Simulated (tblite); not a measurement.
# Frequency calculation of C$_{4}$H$_{13}$BN$_{2}$Si

- system: C$_{4}$H$_{13}$BN$_{2}$Si
- method: GFN2-xTB harmonic vibrations, gas phase (tblite 0.8.0)

It belongs to a series of runs on one base structure; here: H on C replaced by CH=NH.

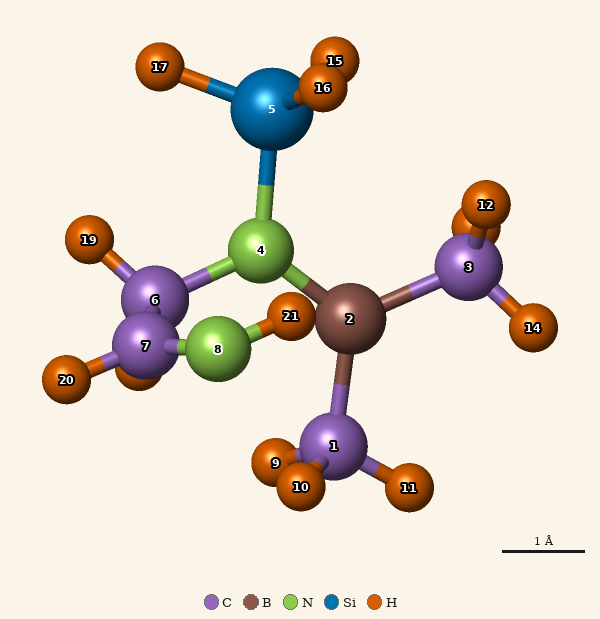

*The input geometry (ball-and-stick view, seen at a tilt; atoms are numbered from 1 in the order of the input).*

Input file
```
{"job": {"kind": "ir", "xc": "GFN2-xTB", "basis": "xTB"}, "charge": 0, "multiplicity": 1}
C     -1.072328     1.312835    -1.291113
B     -0.869537     0.459406     0.036568
C     -1.693375     0.828006     1.341945
N      0.015896    -0.643684     0.062402
Si     0.293819    -1.638398     1.478175
C      0.857782    -0.900194    -1.091972
C      2.077093    -0.012623    -1.133702
N      2.390520     0.906080    -0.344763
H     -1.422036     0.696297    -2.119938
H     -0.140779     1.772755    -1.620431
H     -1.797977     2.112174    -1.162201
H     -1.107967     0.736537     2.254847
H     -2.542654     0.153942     1.449614
H     -2.096769     1.837717     1.309788
H     -0.996725    -2.027551     2.040138
H      1.115660    -0.917438     2.456201
H      1.012349    -2.823347     1.001587
H      0.295929    -0.740655    -2.018395
H      1.200543    -1.939712    -1.097590
H      2.756539    -0.208472    -1.959425
H      1.715096     1.053271     0.407795
```

The first line tells a small driver script what to run in tblite; the rest is the geometry in Å.

Machine: 1 CPU thread, shared host.

Launch command:
```bash
OMP_NUM_THREADS=1 python <driver script> task.json out
```

What the program printed
```
mode    cm-1     km/mol
  1      39.4      0.50
  2      72.3      2.30
  3      79.9      1.33
  4     104.3      0.65
  5     125.9      0.53
  6     132.1      1.03
  7     142.8      0.88
  8     222.4      0.84
  9     297.1      1.05
 10     317.7      4.51
 11     360.0      0.63
 12     386.2      2.58
 13     409.5      6.15
 14     558.5     14.98
 15     584.2     70.01
 16     610.9     73.25
 17     630.8      5.48
 18     700.3      3.00
 19     746.7      1.41
 20     773.7    177.63
 21     782.9    175.18
 22     791.9      8.08
 23     825.1    438.25
 24     868.4      2.07
 25     907.0    107.47
 26     918.1     64.44
 27     936.7      3.29
 28     994.5      1.36
 29    1086.1     19.20
 30    1103.6     25.46
 31    1141.9    182.85
 32    1172.2     66.40
 33    1211.7     72.11
 34    1293.8     16.66
 35    1336.5    377.53
 36    1342.8     90.51
 37    1391.9     34.27
 38    1400.3      6.38
 39    1444.3     11.23
 40    1495.5      0.57
 41    1503.7      0.97
 42    1510.8      0.35
 43    1512.4      2.75
 44    1750.6    146.32
 45    2224.5    334.29
 46    2238.7    270.18
 47    2283.0    259.71
 48    2918.9     16.22
 49    2941.4     34.89
 50    2989.9     32.37
 51    2996.4     64.93
 52    3003.6     35.45
 53    3008.6     31.49
 54    3018.1     46.45
 55    3033.8      8.66
 56    3040.5     62.13
 57    3284.4     14.29
```

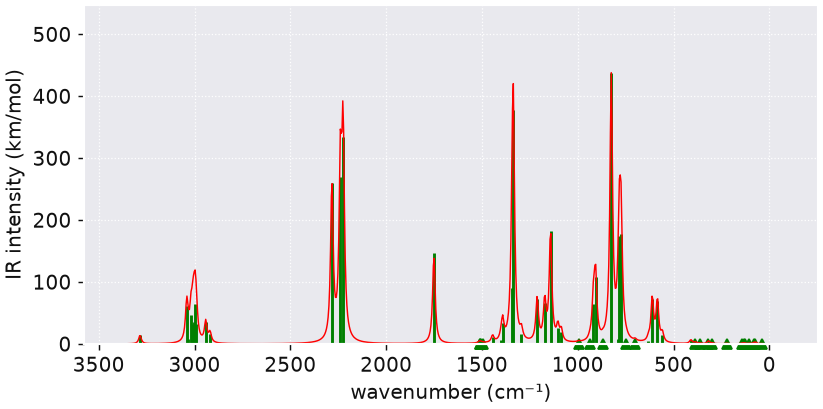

*Harmonic infrared spectrum, unscaled: sticks (degenerate modes added up, dark ones marked on the axis) with a Lorentzian envelope of 16 cm⁻¹ full width, scaled to the tallest stick.*

57 modes from 39 to 3284 cm⁻¹, none imaginary. The strongest line is at 825 cm⁻¹ (438 km/mol).

Key numbers

```csv
quantity,value
outcome,converged
total energy,−653.5910 eV
zero-point energy,104.3580 kcal/mol
wall time,0.75 s
peak memory,0.18 GiB
```

Hardware: one thread of Arm Neoverse V2. The machine was shared with other jobs.
